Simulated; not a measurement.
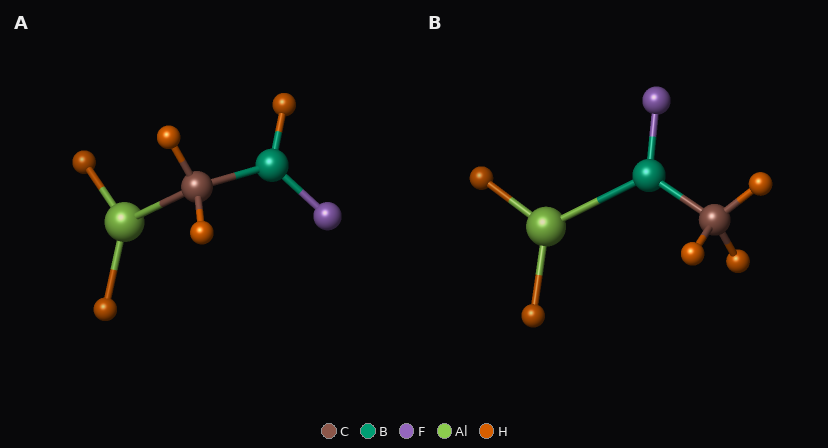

2 stationary structures of one formula. Geometries: PBE0-D4/def2-TZVP. Electronic energies: RHF-CCSD(T) (frozen core)/def2-TZVPP, without zero-point energy. No frequency run is at hand to confirm each as a minimum. Each is one conformer, not always the lowest.

**Which is lowest in energy, and by how much?**

A is lowest; B lies 70.8 kJ/mol above it.

Of two timed runs behind this (CCSD(T)/def2-TZVPP; inputs of 9 atoms), the shorter took 55 s of wall time and the longer 63 s, on 2 threads of Arm Neoverse V2. The hosts were shared, and the program was a development build.
